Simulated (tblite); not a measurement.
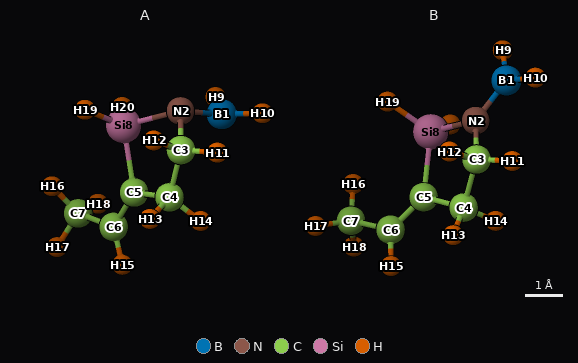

Two geometries of C$_{5}$H$_{12}$BNSi, drawn at one scale. One is the start of a relaxation, the other its converged end. The picture is a ball-and-stick view, seen from a free direction.

Theory: GFN2-xTB geometry optimisation, gas phase (tblite). 

Question: Which of the two is the end point?

Answer: Structure B is the relaxed one. The largest moves after the best rigid fit, 1.67 Å, are those of H9 and H10. Largest moves by element: H 1.67 Å, B 1.25 Å, Si 0.81 Å, C 0.55 Å, N 0.40 Å. Near-neighbour distances that change, for instance: B1–N2 1.515 → 1.389 Å, C3–C4 1.454 → 1.529 Å, N2–Si8 1.821 → 1.752 Å, C3–H11 1.135 → 1.092 Å. Bond angles that change, for instance: B1–N2–Si8 108.6° → 127.1°, C3–N2–Si8 98.9° → 110.6°, B1–N2–C3 113.0° → 122.3°. Among other motions, torsion angles change about C6–C7 by about 40°, C4–C5 by about 35°, C5–Si8 by about 30°. The energy falls by 1.519 eV in 142 geometry steps. Cost: 1.9 s on 1 thread of Arm Neoverse N1, with other jobs on the host.
